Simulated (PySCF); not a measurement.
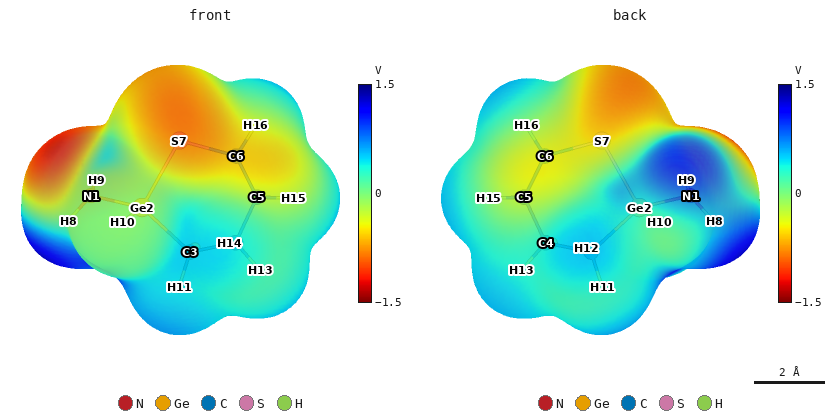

Figure 1: C4H9GeNS. The electrostatic potential painted on the density surface at 0.001 e/bohr³, seen from the front and from behind; red is negative and blue positive.

Geometry: GFN2-xTB.

All numbers below come from B3LYP/def2-SVPD, SCF density, gas phase (PySCF).

```yaml
atoms:
  - { symbol: N, position_ang: [2.8816, 0.6161, -0.0319] }
  - { symbol: Ge, position_ang: [1.2317, 0.2101, -0.6794] }
  - { symbol: C, position_ang: [0.1006, -1.1706, 0.2296] }
  - { symbol: C, position_ang: [-1.3614, -0.9615, -0.1661] }
  - { symbol: C, position_ang: [-1.9355, 0.3072, 0.3900] }
  - { symbol: C, position_ang: [-1.4241, 1.5267, 0.2952] }
  - { symbol: S, position_ang: [0.0455, 2.0816, -0.5073] }
  - { symbol: H, position_ang: [3.5989, -0.0899, -0.0982] }
  - { symbol: H, position_ang: [2.9297, 1.0502, 0.8789] }
  - { symbol: H, position_ang: [1.4928, -0.1400, -2.1364] }
  - { symbol: H, position_ang: [0.4244, -2.1692, -0.0629] }
  - { symbol: H, position_ang: [0.2100, -1.0890, 1.3126] }
  - { symbol: H, position_ang: [-1.9584, -1.8087, 0.1795] }
  - { symbol: H, position_ang: [-1.4312, -0.9347, -1.2608] }
  - { symbol: H, position_ang: [-2.8725, 0.2083, 0.9220] }
  - { symbol: H, position_ang: [-1.9399, 2.3725, 0.7240] }
```

### Where is the surface potential most negative and most positive?

The most negative region (about −1.2 V, or −28 kcal/mol for a unit charge) lies over N1, the most positive (about +1.2 V, or +28 kcal/mol for a unit charge) over H8. N1 is a likely acceptor of a hydrogen bond.

### How polar is the molecule by this calculation?

Its dipole moment is 2.76 D.

Timing: the TDDFT B3LYP/def2-SVPD run behind this (16 atoms in its input) took 1.9 min of wall time on one thread of Arm Neoverse N1, with a peak memory of 0.97 GiB. The host was shared with other jobs.
